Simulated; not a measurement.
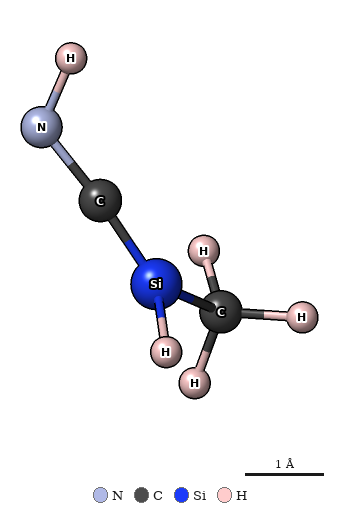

This is the input geometry for a relaxation of C2H5NSi. The picture is a ball-and-stick view, seen from a free direction.



Method: RKS PBE-D4/def2-SVP.

Input
```yaml
crystal:
  periodic: [false, false, false]
  atoms:
    - {symbol: N, position_ang: [0.500522, 1.835112, -1.514342]}
    - {symbol: C, position_ang: [0.642127, 0.863742, -0.798785]}
    - {symbol: C, position_ang: [-0.700868, -0.804401, 0.941437]}
    - {symbol: Si, position_ang: [0.772819, -0.100496, 0.074229]}
    - {symbol: H, position_ang: [0.338929, 1.674231, -2.504193]}
    - {symbol: H, position_ang: [2.082780, -0.588355, 0.324023]}
    - {symbol: H, position_ang: [-1.568006, -0.302112, 0.595926]}
    - {symbol: H, position_ang: [-0.793932, -1.841776, 0.744482]}
    - {symbol: H, position_ang: [-0.615365, -0.682563, 1.990934]}
basis:
  gaussian: {orbitals: def2-SVP}
hamiltonian: {xc: pbe, dispersion: d4}
relax: {f_tol: 0.03, max_steps: 250}
```

Run as
```bash
dft run in.yaml --threads 2 --pin off --events-out ev --progress --plain --max-ram 4352MiB
```

> Predict the outcome.

The energy falls by 611.1 kJ/mol in 14 accepted moves (17 points after the start). Largest force component: 27 eV/Å at the start, 0.015 eV/Å at the end. The line search rejected the trial steps at points 7, 10, 15 of the run, counted from 0. The largest move after the best rigid fit is that of Si4, 0.66 Å. By element the largest moves are Si 0.66 Å, H 0.48 Å, N 0.30 Å, C 0.20 Å. Some distances before and after: C2–Si4 1.307 → 1.812 Å, N1–Si4 2.519 → 2.985 Å, Si4–H6 1.420 → 1.514 Å, C3–Si4 1.849 → 1.915 Å. Among the angles between lasting bonds that change: C2–Si4–H6 117.6° → 100.9°, N1–C2–Si4 174.2° → 158.8°, C2–Si4–C3 121.0° → 107.3°. The run took 35 s on 2 threads of Intel Xeon Platinum 8175M @ 2.50GHz, with other jobs on the host.

Step by step:

| step | E − E(0), kJ/mol | largest force component, eV/Å | note |
| --- | --- | --- | --- |
| 0 | 0.00 | 27.0593 |  |
| 1 | -465.29 | 9.3718 |  |
| 2 | -568.25 | 3.1728 |  |
| 3 | -586.41 | 0.5724 |  |
| 4 | -588.78 | 0.5511 |  |
| 5 | -592.24 | 2.0401 |  |
| 6 | -600.82 | 1.0129 |  |
| 7 | -595.79 | 3.2461 | rejected |
| 8 | -607.51 | 0.7228 |  |
| 9 | -609.45 | 0.1735 |  |
| 10 | -602.65 | 0.9052 | rejected |
| 11 | -610.57 | 0.0880 |  |
| 12 | -610.75 | 0.0930 |  |
| 13 | -610.92 | 0.1507 |  |
| 14 | -610.93 | 0.0955 |  |
| 15 | -610.73 | 0.1450 | rejected |
| 16 | -611.11 | 0.0533 |  |
| 17 | -611.13 | 0.0145 |  |

The structure at the end:

```xyz
9

N     0.5231    1.8548   -1.8097
C     0.6278    0.9707   -0.9714
C    -0.6985   -0.8274    1.0344
Si    0.8716    0.2000    0.6504
H     0.3510    1.6492   -2.8072
H     2.0436   -0.7142    0.3606
H    -1.6038   -0.2015    0.9039
H    -0.7884   -1.7291    0.3976
H    -0.6673   -1.1492    2.0950
```

The end point in the same view:

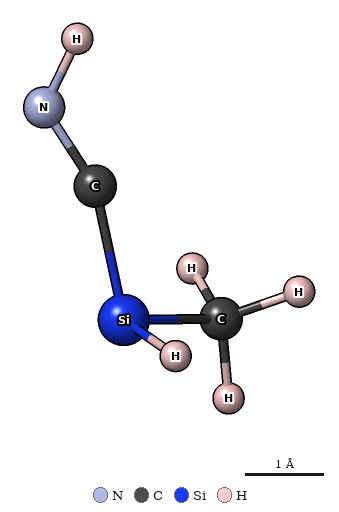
